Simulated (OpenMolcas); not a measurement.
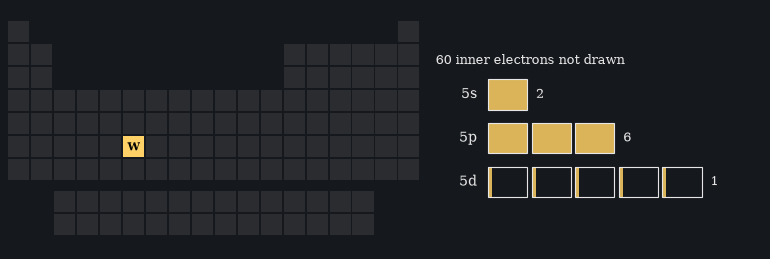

Fig. 1: Left, the place of tungsten in the periodic table; right, the outer shells of the leading configuration of the lowest level: a box for each of the 2l + 1 orbitals, shaded by the share of the shell that is filled, with the electron count at the right.

# Run report: W⁵⁺ complex, multiconfigurational calculation

System: W⁵⁺ with 6 ligands (H2O; octahedron, 2.09 Å), with no charges around it.
Method: state-averaged CASSCF, active space 1 electron in the shell 5d, basis ANO-RCC-VTZP on the metal and ANO-RCC-VDZP on the ligands, DKH2 scalar Hamiltonian, spin-orbit coupling by RASSI with atomic mean-field integrals (OpenMolcas).

**The input**
```
&GATEWAY
Coord
19

W 0.0 0.0 0.0
O 2.090000 0.000000 0.000000
H 2.666978 0.779741 0.000000
H 2.666978 -0.779741 0.000000
O 0.000000 2.090000 0.000000
H 0.000000 2.666978 0.779741
H 0.000000 2.666978 -0.779741
O -2.090000 0.000000 0.000000
H -2.666978 0.779741 0.000000
H -2.666978 -0.779741 0.000000
O 0.000000 -2.090000 0.000000
H 0.000000 -2.666978 0.779741
H 0.000000 -2.666978 -0.779741
O 0.000000 0.000000 2.090000
H 0.779741 0.000000 2.666978
H -0.779741 0.000000 2.666978
O 0.000000 0.000000 -2.090000
H 0.779741 0.000000 -2.666978
H -0.779741 0.000000 -2.666978
Basis=W.ANO-RCC-VTZP,H.ANO-RCC-VDZP,O.ANO-RCC-VDZP
Group=XYZ
NoMove
AngMom=0.0 0.0 0.0
AMFI
RICD
&SEWARD
&RASSCF
FileOrb=start.orb
Symmetry=1
Spin=2
nActEl=1 0 0
Inactive=30 34
Ras2=5 0
CIRoot=5 5 1
SDav=5
CIMx=300
Iter=150 100
PrWF=0.3
OrbListing=Nothing
MaxOrb=0
LevShft=1.0
>>> COPY $Project.JobIph JOB001
&RASSI
NrOfJobIphs=1 5
1 2 3 4 5
IphNames
JOB001
EJob
SpinOrbit
DIPRint=1.0
SOCoupling=1000.0
Subsets=2
Property=9
'ANGMOM' 1 'ANGMOM' 2 'ANGMOM' 3 'MLTPL  1' 1 'MLTPL  1' 2 'MLTPL  1' 3
'AMFI' 1 'AMFI' 2 'AMFI' 3
SOProperty=3
'ANGMOM' 1 'ANGMOM' 2 'ANGMOM' 3
```

The file start.orb holds starting orbitals from an earlier step. A driver script formed the levels outside the program, from RASSI's spin-orbit matrix and the active-space energies, averaged over the components of each term or state.

Command:
```bash
OMP_NUM_THREADS=1 MOLCAS_MEM=2457 MOLCAS_PROJECT=a pymolcas a.inp > a.log  # once for each step of the input, in one work folder
```

**Output (extracts)**
```
--- SEWARD ---
Basis set label: W.ANO-RCC...8S7P5D3F2G1H.

      Electronic valence basis set:
      ------------------
      Associated Effective Charge  74.000000 au
      Associated Actual Charge     74.000000 au
      Nuclear Model: Point charge

      Shell  nPrim  nBasis  Cartesian Spherical Contaminant
         s      24       8        X
         p      21       7        X
         d      15       5                 X
         f      11       3                 X
         g       4       2                 X
         h       2       1                 X
                  Relativistic Douglas-Kroll-Hess integrals:
                    - DKH order of Hamiltonian: 2
                    - DKH order of Properties : 0
                  Atomic mean-field integrals
--- RASSCF ---
Wave function specifications:
      -----------------------------

      Number of closed shell electrons         128
      Number of electrons in active shells       1
      Max number of holes in RAS1 space          0
      Max nr of electrons in RAS3 space          0
      Number of inactive orbitals               64
      Number of active orbitals                  5
      Number of secondary orbitals             179
      Spin quantum number                      0.5
      State symmetry                             1
Orbital specifications:
      -----------------------

      Symmetry species                           1   2
                                                ag  au
      Frozen orbitals                            0   0
      Inactive orbitals                         30  34
      Active orbitals                            5   0
      RAS1 orbitals                              0   0
      RAS2 orbitals                              5   0
      RAS3 orbitals                              0   0
      Secondary orbitals                        88  91
      Deleted orbitals                           0   0
      Number of basis functions                123 125
      Number of CSFs                             5
      Number of root(s) required                 5
      Iter CI   SX   CI       RASSCF       Energy    max ROT     max BLB   max BLB  Level Ln srch  Step   QN
          iter iter root      energy       change     param      element    value   shift minimum  type update
 Nr of preliminary CI iterations:   1
      Total energies have been shifted. Add               -16000.00 au
        1   1   15    0  -580.25568466    0.00E+00   1.31E-01*  26  33 1  3.36E-01*  0.93   0.00    SX    NO
        2   1   15    0  -580.95350232   -6.98E-01* -9.58E-02   26  33 1  2.55E-01*  0.74   0.00    SX    NO
        3   1   15    0  -581.17748245   -2.24E-01* -5.55E-02   26  33 1  1.39E-01*  0.64   0.00    SX    NO
        4   1   15    0  -581.23573162   -5.82E-02* -2.12E-02   13  38 2 -7.45E-02*  0.69   0.00    SX    NO
        5   1   14    0  -581.25083369   -1.51E-02* -2.50E-02   13  38 2  5.66E-02*  0.69   1.07    QN   YES
        6   1   13    0  -581.25920133   -8.37E-03* -1.33E-02   13  38 2  1.76E-02*  0.70   1.35    QN   YES
        7   1   12    0  -581.26059286   -1.39E-03* -8.56E-03   26  33 1 -7.65E-03*  0.71   1.41    QN   YES
        8   1   12    0  -581.26106337   -4.71E-04* -6.93E-03   26  33 1 -6.97E-03*  0.71   1.70    QN   YES
        9   1   12    0  -581.26130699   -2.44E-04* -2.73E-03   27  35 1  3.40E-03*  0.70   1.40    QN   YES
       10   1   11    0  -581.26136522   -5.82E-05* -1.06E-03   25  60 1 -1.34E-03*  0.70   1.33    QN   YES
       11   1   10    0  -581.26137502   -9.80E-06*  2.63E-04   25  45 1  5.52E-04*  0.71   1.24    QN   YES
       12   1    9    0  -581.26137606   -1.04E-06* -8.39E-05   25  45 1  1.58E-04*  0.71   1.24    QN   YES
       13   1    7    0  -581.26137618   -1.22E-07* -4.41E-05   23  31 1  5.40E-05   0.71   1.30    QN   YES
       14   1    7    0  -581.26137620   -2.00E-08* -1.70E-05   25  60 1  2.50E-05   0.71   1.29    QN   YES
       15   1    6    0  -581.26137620   -3.54E-09   6.09E-06   25  60 1  9.11E-06   0.71   1.30    QN   YES
      Convergence after 15 iterations
       16   1    6    0  -581.26137620   -5.53E-10   6.09E-06   25  45 1 -4.04E-06   0.71   1.30    QN   YES
      Natural orbitals and occupation numbers for root  1
      sym 1:   0.000000   1.000000  -0.000000  -0.000000   0.000000
      Natural orbitals and occupation numbers for root  2
      sym 1:  -0.000000  -0.000000   0.000000   1.000000  -0.000000
      Natural orbitals and occupation numbers for root  3
      sym 1:   1.000000   0.000000   0.000000   0.000000   0.000000
::    RASSCF root number  1 Total energy: -16581.32250292
::    RASSCF root number  2 Total energy: -16581.32250292
::    RASSCF root number  3 Total energy: -16581.32250292
::    RASSCF root number  4 Total energy: -16581.16968613
::    RASSCF root number  5 Total energy: -16581.16968613
--- RASSI ---
SPIN-FREE ENERGIES:
  (Shifted by EMIN (a.u.) =     -16581.3225029189)

 SF State       Relative EMIN(au)   Rel lowest level(eV)    D:o, cm**(-1)

     1             0.0000000000        0.0000000000              0.0000
     2             0.0000000000        0.0000000000              0.0000
     3             0.0000000000        0.0000000000              0.0000
     4             0.1528167854        4.1583565720          33539.4076
     5             0.1528167854        4.1583565720          33539.4076
     Dipole printing threshold changed to   1.00000000E+00
Eigenvalues of complex Hamiltonian:
   -----------------------------------
  (Shifted by EMIN (a.u.) =     -16581.3225029189)

 SO State       Relative EMIN(au)   Rel lowest level(eV)    D:o, cm**(-1)

     1            -0.0079907937        0.0000000001              0.0000
     2            -0.0079907937        0.0000000001              0.0000
     3            -0.0079907938        0.0000000000              0.0000
     4            -0.0079907938        0.0000000000              0.0000
     5             0.0126687265        0.5621741845           4534.2406
     6             0.0126687265        0.5621741845           4534.2406
     7             0.1544732159        4.4208709177          35656.7286
     8             0.1544732159        4.4208709178          35656.7286
     9             0.1544732159        4.4208709177          35656.7286
    10             0.1544732159        4.4208709178          35656.7286
Weights of the five most important spin-orbit-free states for each spin-orbit state.

 SO State  Total energy (au)           Spin-free states, spin, and weights
 -------------------------------------------------------------------------------------------------------
    1        -0.007991       2 0.5  0.4162    3 0.5  0.3726    1 0.5  0.2010    5 0.5  0.0057    4 0.5  0.0045
    2        -0.007991       2 0.5  0.4162    3 0.5  0.3726    1 0.5  0.2010    5 0.5  0.0057    4 0.5  0.0045
    3        -0.007991       1 0.5  0.4588    3 0.5  0.2873    2 0.5  0.2437    4 0.5  0.0057    5 0.5  0.0045
    4        -0.007991       1 0.5  0.4588    3 0.5  0.2873    2 0.5  0.2437    4 0.5  0.0057    5 0.5  0.0045
    5         0.012669       1 0.5  0.3333    3 0.5  0.3333    2 0.5  0.3333    4 0.5  0.0000    5 0.5  0.0000
    6         0.012669       1 0.5  0.3333    3 0.5  0.3333    2 0.5  0.3333    4 0.5  0.0000    5 0.5  0.0000
    7         0.154473       5 0.5  0.5103    4 0.5  0.4795    2 0.5  0.0046    1 0.5  0.0028    3 0.5  0.0028
    8         0.154473       4 0.5  0.5103    5 0.5  0.4795    3 0.5  0.0040    1 0.5  0.0040    2 0.5  0.0022
    9         0.154473       5 0.5  0.5103    4 0.5  0.4795    2 0.5  0.0046    1 0.5  0.0028    3 0.5  0.0028
   10         0.154473       4 0.5  0.5103    5 0.5  0.4795    3 0.5  0.0040    1 0.5  0.0040    2 0.5  0.0022
 -------------------------------------------------------------------------------------------------------
```

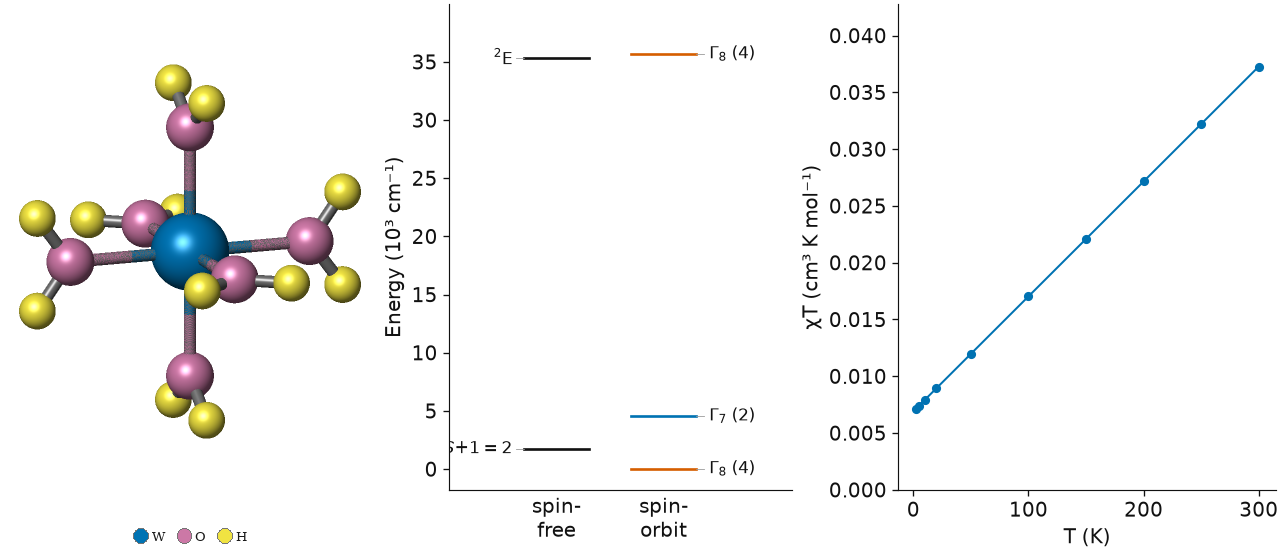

Fig. 2: W⁵⁺ (5d) with 6 ligands, H₂O, at 2.09 Å (arrangement: octahedron, Th), and its levels and susceptibility. Labels give the representation in O, Td, D4 or D3 as the site allows (double group for half-integer spin) where it could be assigned and, in brackets, the degeneracy; spin-free states, where drawn, share the zero of the spin-orbit levels. Powder susceptibility by Van Vleck's formula. The ground level is Γ₈, 4-fold degenerate, 100 % from states of spin multiplicity 2. The next level lies at 4,530 cm⁻¹ (Γ₇). A ligand-field fit to the spin-free states gives |10Dq| = 33,500 cm⁻¹. χT is 0.00712 cm³ K mol⁻¹ at 2 K and 0.0373 at 300 K, an effective moment of 0.55 μB. The active orbitals hold 73 to 87 % metal character (Löwdin), and the Mulliken charge of the metal is +3.54.

**Key numbers**

```
                                 quantity                                                                 value
                                  outcome                                                             converged
      energy of the lowest spin-free term                                                  −16581.32250 hartree
    energy of the lowest spin-orbit level                                                  −16581.33049 hartree
largest spread among components of a term                                                              0.0 cm⁻¹
                                 hardware  1 thread of Arm Neoverse V1, 24 GiB of memory available, shared host
                                wall time                                                                  60 s
                              peak memory                                                              0.65 GiB
```

**Notes**

Limits: covalent bonds, ligand orbitals missing from the active space; distances are set from ionic radii, not optimised.
